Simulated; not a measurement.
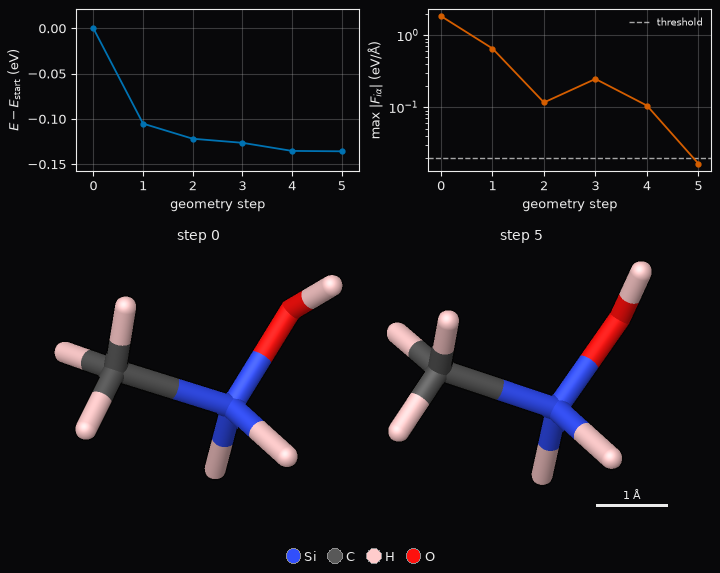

First and last geometry of a relaxation of CH6OSi, with the history of the run. A stick model, seen at a tilt.

The run prepares the start of a later molecular dynamics calculation, from a guessed geometry.

Method: RKS r2SCAN/cc-pVDZ. Set-up: no spin polarisation; force threshold 0.02 eV/Å; at most 40 steps.

> Read the history and describe the run.

It converged. The atom that moves furthest after the best rigid fit is an H atom (0.34 Å). By element the largest moves are H 0.34 Å, O 0.17 Å, Si 0.07 Å, C 0.03 Å. Near-neighbour distances that change, for instance: H–Si 1.459 → 1.504 Å, H–O 1.010 → 0.967 Å, O–Si 1.680 → 1.694 Å, C–Si 1.870 → 1.878 Å. Among the angles between lasting bonds that change: O–Si–H 109.5° → 104.2°, Si–O–H 109.5° → 114.5°, C–Si–O 109.4° → 112.6°. Among other motions, groups turn about O–Si by about 25°. The energy falls by 0.136 eV in 5 geometry steps. Largest force component: 1.8 eV/Å at the start, 0.017 eV/Å at the end. The run took 23 s on 1 thread of AMD EPYC 7R43 64-Core Processor (Zen 3) (shared host), peak memory 0.14 GiB.
